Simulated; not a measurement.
# ZrC/BP/Hf, plane by plane

A film of BP between ZrC and Hf, with empty space beyond the electrodes. The atoms were relaxed with PBE.

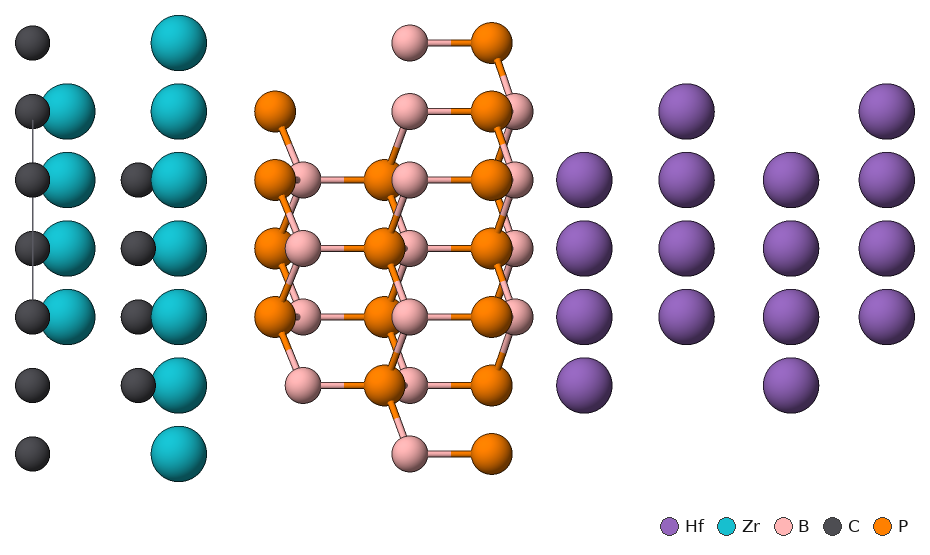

BP has the zinc-blende structure here. Left to right the picture shows four planes of ZrC, six planes that each hold B or P, and four planes of Hf. From its first to its last plane the BP film measures 5.83 Å. Next to it the electrodes' nearest planes stand 2.34 Å away on the left and 1.68 Å on the right. To share one net in the plane, the materials are stretched (+) or compressed (−) along the interface: BP by +3.5 % and Hf by +4.1 %.

| plane | atoms | distance to the next (Å) |
| --- | --- | --- |
| 1 | 1 C | 0.84 |
| 2 | 1 Zr | 1.73 |
| 3 | 1 C | 0.99 |
| 4 | 1 Zr | 2.34 |
| 5 | 1 P | 0.68 |
| 6 | 1 B | 1.98 |
| 7 | 1 P | 0.61 |
| 8 | 1 B | 1.99 |
| 9 | 1 P | 0.57 |
| 10 | 1 B | 1.68 |
| 11 | 1 Hf | 2.48 |
| 12 | 1 Hf | 2.54 |
| 13 | 1 Hf | 2.33 |
| 14 | 1 Hf |  |

Measured cost: 51 s on 4 threads of Arm Neoverse V1, shared host (relaxation of atoms, PBE, Hf4Zr2B3P3C2, 14 atoms, k-mesh 8×8×1, cutoff 420 eV).
